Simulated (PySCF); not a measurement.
# CH5P (SMILES C=[PH3]) at 6 levels

Wanted: a comparison of 6 runs (M06-2X/STO-3G, UPBE0/STO-3G, r2SCAN/STO-3G, UMP2/STO-3G, NEVPT2(2,2)/STO-3G, UCCSD(T)/STO-3G) of CH5P. The job is set up through a Python script.

The results are computed with PySCF 2.14.0.

1 further run of the same task is left out (set aside as unsound or not needed).

## (1) The structure to begin with

CH5P has 7 atoms, charge 0, and is taken as a singlet. As SMILES, `C=[PH3]`. The C1–H3 distance was set to 1.632 Å, away from the relaxed value. At this shape a bond of the SMILES string is far longer than usual.

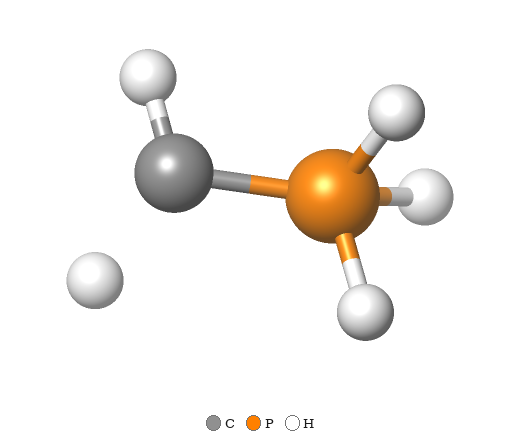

The structure, seen from a chosen angle (carbon grey, phosphorus orange, hydrogen white).

## (2) A single-point energy at M06-2X/STO-3G (run 1)

Contents of job.py:

```python
from pyscf import gto, dft

molecule = gto.M(
    atom='''
C   -0.633451  -0.690515   0.555046
P   -0.202671   0.889695   0.129406
H    0.421910  -1.770040  -0.065370
H   -1.653761  -0.909185   0.246636
H   -0.054401   1.656055  -1.064444
H   -1.023201   1.787455   0.782016
H    1.034949   1.195495   0.657506
''',
    max_memory=1860,
    spin=0,
    verbose=3,
    basis='sto-3g',
)

myscf = dft.RKS(molecule)
myscf.xc = 'm06-2x'
myscf.grids.level = 5
myscf.conv_tol = 1e-10
myscf.kernel()
if not myscf.converged:
    myscf = myscf.newton().run(myscf.mo_coeff, myscf.mo_occ)

energy = myscf.e_tot
print('Final energy', energy)
```

On the command line:

```console
$ OMP_NUM_THREADS=1 python job.py
```

Log:

```text
converged SCF energy = -377.852412366574
Final energy -377.8524123665743
```

Wall time 4.2 s (1 thread of Arm Neoverse V2, shared host); peak memory 0.21 GiB.

## (3) The energy at UPBE0/STO-3G (run 2)

Contents of geometry.xyz:

```xyz
7
CH5P
C     -0.633451    -0.690515     0.555046
P     -0.202671     0.889695     0.129406
H      0.421910    -1.770040    -0.065370
H     -1.653761    -0.909185     0.246636
H     -0.054401     1.656055    -1.064444
H     -1.023201     1.787455     0.782016
H      1.034949     1.195495     0.657506
```

Contents of calc.py:

```python
from pyscf import gto, dft

molecule = gto.M(
    atom='geometry.xyz',
    max_memory=1860,
    basis='sto-3g',
    verbose=4,
    charge=0,
    spin=0,
)

calc0 = dft.UKS(molecule)
calc0.xc = 'pbe0'
calc0.grids.level = 5
calc0.conv_tol = 1e-10
calc0.kernel()
if not calc0.converged:
    calc0 = calc0.newton().run(calc0.mo_coeff, calc0.mo_occ)
for _ in range(3):
    mo, _, stable, _ = calc0.stability(return_status=True)
    if stable:
        break
    calc0.kernel(calc0.make_rdm1(mo, calc0.mo_occ))

e_final = calc0.e_tot
print('E(%s) = %.9f' % ('PBE0', e_final))
```

On the command line:

```console
$ OMP_NUM_THREADS=1 python calc.py
```

Log:

```text
PySCF version 2.14.0

[... 108 lines left out ...]
converged SCF energy = -377.687197239612  <S^2> = 1.4908963e-11  2S+1 = 1
[... 2 lines left out ...]
E(PBE0) = -377.687197240
```

It took 16 s on 1 thread of Arm Neoverse V2, shared host; peak memory 0.41 GiB.

Runs 3 to 4 aren't shown in full; the table further down has their settings and results.

## (4) A single-point energy at NEVPT2(2,2)/STO-3G (run 5)

Contents of job.py:

```python
import numpy
from pyscf import gto, scf, mp, mcscf, mrpt

molecule = gto.M(
    atom='''
C   -0.633451  -0.690515   0.555046
P   -0.202671   0.889695   0.129406
H    0.421910  -1.770040  -0.065370
H   -1.653761  -0.909185   0.246636
H   -0.054401   1.656055  -1.064444
H   -1.023201   1.787455   0.782016
H    1.034949   1.195495   0.657506
''',
    max_memory=1860,
    charge=0,
    spin=0,
    verbose=3,
    basis='sto-3g',
)

mf = scf.RHF(molecule)
mf.conv_tol = 1e-10
mf.kernel()
if not mf.converged:
    mf = mf.newton().run(mf.mo_coeff, mf.mo_occ)

pt = mp.MP2(scf.addons.convert_to_uhf(mf)).run()
noons, natorbs = mcscf.addons.make_natural_orbitals(pt)
print('natural occupations', numpy.round(noons[:40], 4))
cas = mcscf.CASSCF(mf, 2, 2)
cas.fix_spin_(ss=0.0)
cas.natorb = True
cas.kernel(natorbs)
e_pt2 = mrpt.NEVPT(cas).kernel()
e_final = cas.e_tot + e_pt2
print('E(%s) = %.9f' % ('NEVPT2', e_final))
```

On the command line:

```console
$ OMP_NUM_THREADS=1 python job.py
```

Log:

```text
converged SCF energy = -376.920791963048
E(UMP2) = -377.038501155179  E_corr = -0.117709192130293
E(SCS-UMP2) = -377.051765889003  E_corr = -0.130973925955063
natural occupations [2.     2.     2.     1.9999 1.9999 1.9999 1.9941 1.9903 1.9881 1.987
 1.9843 1.9721 1.956  0.0445 0.0324 0.0145 0.0136 0.0122 0.0113]
CASSCF energy = -376.967402829356
CASCI E = -376.967402829356  E(CI) = -1.22710236998699  S^2 = 0.0000000
Sr    (-1)',   E = 0.00000000002175
Si    (+1)',   E = -0.00000000003563
Sijrs (0)  ,   E = -0.07309825829470
Sijr  (+1) ,   E = -0.00288847412629
Srsi  (-1) ,   E = -0.00354818214333
Srs   (-2) ,   E = -0.00012215865005
Sij   (+2) ,   E = -0.00055704249078
Sir   (0)' ,   E = -0.00734641264052
Nevpt2 Energy = -0.087560528359556
E(NEVPT2) = -377.054963358
```

It took 0.72 s on 1 thread of Arm Neoverse V2, shared host; peak memory 0.12 GiB.

## (5) The energy at UCCSD(T)/STO-3G (run 6)

Contents of input.py:

```python
from pyscf import gto, cc

mol = gto.M(
    atom='''
C     -0.633451    -0.690515     0.555046
P     -0.202671     0.889695     0.129406
H      0.421910    -1.770040    -0.065370
H     -1.653761    -0.909185     0.246636
H     -0.054401     1.656055    -1.064444
H     -1.023201     1.787455     0.782016
H      1.034949     1.195495     0.657506
''',
    basis='sto-3g',
    spin=0,
    max_memory=1860,
    verbose=4,
)

myscf = mol.UHF()
myscf.conv_tol = 1e-10
myscf.kernel()
if not myscf.converged:
    myscf = myscf.newton().run(myscf.mo_coeff, myscf.mo_occ)
for _ in range(3):
    mo, _, stable, _ = myscf.stability(return_status=True)
    if stable:
        break
    myscf.kernel(myscf.make_rdm1(mo, myscf.mo_occ))

mycc = cc.CCSD(myscf, frozen=6)
mycc.kernel()
e_t = mycc.ccsd_t()
energy = mycc.e_tot + e_t
print('Final energy', energy)
```

On the command line:

```console
$ OMP_NUM_THREADS=1 python input.py
```

Log:

```text
PySCF version 2.14.0

[... 115 lines left out ...]
converged SCF energy = -376.92079196305  <S^2> = 8.514256e-11  2S+1 = 1
[... 84 lines left out ...]
converged SCF energy = -376.922332000436  <S^2> = 0.18133104  2S+1 = 1.313516
[... 14 lines left out ...]
Init t2, MP2 energy = -0.104111890896878
[... 17 lines left out ...]
UCCSD converged
[... 2 lines left out ...]
Final energy -377.08680356825926
```

Run time: 0.88 s. Hardware: 1 thread of Arm Neoverse V2, shared host; peak memory 0.12 GiB.

## (6) Overview of the runs

| run | level | follow instability | integration grid | energy (Eh) | dipole moment (D) of the reference | HOMO energy (eV) | LUMO energy (eV) | wall time |
| --- | --- | --- | --- | --- | --- | --- | --- | --- |
| 1 | M06-2X/STO-3G | – | 5 | -377.852412 | 3.49 | -2.78 | 6.06 | 4.2 s |
| 2 | UPBE0/STO-3G | yes | 5 | -377.687197 | 3.44 | -1.54 | 4.93 | 16 s |
| 3 | r2SCAN/STO-3G | – | 5 | -377.825801 | 3.29 | -0.67 | 3.77 | 4.2 s |
| 4 | UMP2/STO-3G | yes | – | -377.026444 | 4.22 | -4.34 | 9.86 | 0.76 s |
| 5 | NEVPT2(2,2)/STO-3G | – | – | -377.054963 | 4.29 | -4.70 | 9.96 | 0.72 s |
| 6 | UCCSD(T)/STO-3G | yes | – | -377.086804 | 4.22 | -4.34 | 9.86 | 0.88 s |

## (7) Results

| quantity | value |
| --- | --- |
| run 6: total energy | -377.08680 Eh |
| run 6: dipole moment (Hartree–Fock density) | 4.22 D |
| run 6: HOMO energy (Hartree–Fock orbitals) | -4.34 eV |
| run 6: LUMO energy (Hartree–Fock orbitals) | 9.86 eV |
| run 6: HOMO–LUMO gap (Hartree–Fock orbitals) | 14.20 eV |
| run 6: correlation energy (6 core orbitals frozen) | -164.5 mEh |
| run 6: (T) correction | -3.00 mEh |
| run 6: ⟨S²⟩ of the reference determinant | 0.181 |
| run 6: T1 diagnostic | 0.048 |

What this shows: Over runs 1, 2, 3 the dipole moment (its size) runs from 3.29 D (r2SCAN/STO-3G) to 3.49 D (M06-2X/STO-3G). Over runs 1, 2, 3 the HOMO–LUMO gap runs from 4.44 eV (r2SCAN/STO-3G) to 8.84 eV (M06-2X/STO-3G). Totals of different functionals can't be ranked against each other. In runs 1, 2, 3, 4, 5, 6 the basis is minimal, so the values are rough. Spin contamination of the reference: run 4 ⟨S²⟩ = 0.18, run 6 ⟨S²⟩ = 0.18. All runs together took 26 s, the longest 16 s.
